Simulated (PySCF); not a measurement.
# M06-L/cc-pVDZ run of CH2BrF (bromofluoromethane)

Aim: the vertical ionisation energy of CH2BrF (bromofluoromethane) at M06-L/cc-pVDZ, from 2 runs. Input form: a Python script.

The calculation is run with PySCF 2.14.0.

2 further runs of the same task are left out: 2 set aside as unsound or not needed. Runs told in other sessions of the task aren't counted.

## 1. The molecule

CH2BrF has 5 atoms, charge 0, and is taken as a singlet. SMILES: `FCBr`. Geometry: relaxed at PBE0-D4/def2-TZVP.

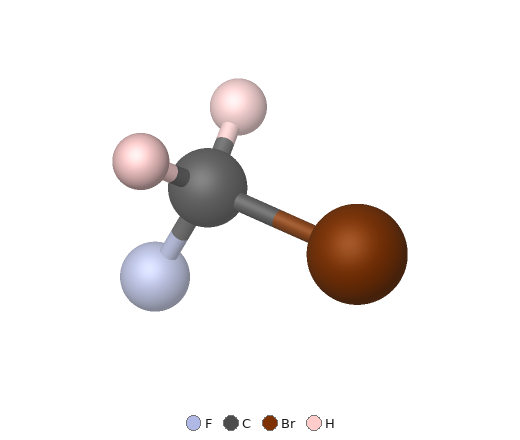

Viewed from a chosen angle; fluorine light blue, carbon dark grey, bromine brown, hydrogen pink.

## 2. The energy at M06-L/cc-pVDZ

start.xyz reads:

```xyz
5

F      0.686900     1.170700     0.163000
C      0.150000    -0.066700     0.076600
Br    -1.544900    -0.012500    -0.855200
H      0.807700    -0.713600    -0.500400
H     -0.049700    -0.451500     1.074600
```

calc.py reads:

```python
from pyscf import gto, dft

molecule = gto.M(
    atom='start.xyz',
    basis='cc-pvdz',
    max_memory=1860,
    verbose=3,
    spin=0,
    charge=0,
)

ks = dft.RKS(molecule, xc='m06-l')
ks.grids.level = 5
ks.conv_tol = 1e-10
ks.kernel()
if not ks.converged:
    ks = ks.newton().run(ks.mo_coeff, ks.mo_occ)

etot = ks.e_tot
print('E = %.10f Eh' % etot)
```

Started as:

```console
$ OMP_NUM_THREADS=1 python calc.py
```

What it wrote:

```text
<dir> SyntaxWarning: invalid escape sequence '\W'
  S = {(paw_set(r)[0], bool(re.search(r"spin_orbit\W+true|paw_fr", str((r.get("files") or {}).get("input") or "")) or re.search("(?i)spin.orbit\W+(value\W+)?(true|yes)|value\W+spin-orbit", json.dumps(r.get("inputs"), default=str)))) for r in records}
converged SCF energy = -2713.15311286733
E = -2713.1531128673 Eh
```

Wall time 28 s (1 thread of Arm Neoverse V1, shared host); peak memory 0.34 GiB.

## 3. The doublet cation

run.py reads:

```python
from pyscf import gto, dft

mol = gto.M(
    atom='''
F      0.686900     1.170700     0.163000
C      0.150000    -0.066700     0.076600
Br    -1.544900    -0.012500    -0.855200
H      0.807700    -0.713600    -0.500400
H     -0.049700    -0.451500     1.074600
''',
    charge=1,
    max_memory=1860,
    spin=1,
    verbose=4,
    basis='cc-pvdz',
)

calc0 = dft.UKS(mol, xc='m06-l')
calc0.grids.level = 5
calc0.conv_tol = 1e-10
calc0.kernel()
if not calc0.converged:
    calc0 = calc0.newton().run(calc0.mo_coeff, calc0.mo_occ)

etot = calc0.e_tot
print('Final energy', etot)
```

Started as:

```console
$ OMP_NUM_THREADS=1 python run.py
```

What it wrote:

```text
<dir> SyntaxWarning: invalid escape sequence '\W'
  S = {(paw_set(r)[0], bool(re.search(r"spin_orbit\W+true|paw_fr", str((r.get("files") or {}).get("input") or "")) or re.search("(?i)spin.orbit\W+(value\W+)?(true|yes)|value\W+spin-orbit", json.dumps(r.get("inputs"), default=str)))) for r in records}

PySCF version 2.14.0

[INPUT] num. atoms = 5
[INPUT] num. electrons = 51
[INPUT] charge = 1
[INPUT] spin (= nelec alpha-beta = 2S) = 1
[INPUT] symmetry False subgroup None
[INPUT] Mole.unit = angstrom
[INPUT] Symbol           X                Y                Z      unit          X                Y                Z       unit  Magmom
[INPUT]  1 F      0.686900000000   1.170700000000   0.163000000000 AA    1.298052874964   2.212302374028   0.308025358304 Bohr   0.0
[INPUT]  2 C      0.150000000000  -0.066700000000   0.076600000000 AA    0.283458918685  -0.126044732508   0.144753021142 Bohr   0.0
[INPUT]  3 Br    -1.544900000000  -0.012500000000  -0.855200000000 AA   -2.919437889841  -0.023621576557  -1.616093781728 Bohr   0.0
[INPUT]  4 H      0.807700000000  -0.713600000000  -0.500400000000 AA    1.526331790811  -1.348508562490  -0.945618952732 Bohr   0.0
[INPUT]  5 H     -0.049700000000  -0.451500000000   1.074600000000 AA   -0.093919388391  -0.853211345241   2.030699693458 Bohr   0.0

[... 41 lines left out ...]
WARN: HOMO -0.292984282965679 >= LUMO -0.292984282965678
[... 50 lines left out ...]
converged SCF energy = -2712.76054918316  <S^2> = 0.75249668  2S+1 = 2.0024951
Final energy -2712.7605491831628
```

Wall time 59 s (1 thread of Arm Neoverse V1, shared host); peak memory 0.39 GiB.

## 4. Results

At M06-L/cc-pVDZ:

| quantity | value |
| --- | --- |
| singlet CH2BrF: total energy | -2713.15311 Eh |
| singlet CH2BrF: dipole moment | 1.70 D |
| singlet CH2BrF: HOMO energy | -7.09 eV |
| singlet CH2BrF: LUMO energy | -0.63 eV |
| singlet CH2BrF: HOMO–LUMO gap | 6.46 eV |
| doublet cation: total energy | -2712.76055 Eh |
| doublet cation: HOMO energy (highest over α and β) | -15.17 eV |
| doublet cation: LUMO energy (lowest over α and β) | -14.31 eV |
| doublet cation: ⟨S²⟩ | 0.752 |
| vertical ionisation energy (to the doublet cation) | 10.682 eV |

The vertical ionisation energy comes to 10.68 eV (1031 kJ/mol). The negative HOMO energy of the first species, 7.09 eV, lies 3.59 eV below that difference. Mulliken charges (singlet CH2BrF) run from -0.22 on F1 to +0.16 on C2. Mulliken charges (doublet cation) run from -0.11 on F1 to +0.56 on Br3; they depend strongly on the basis.
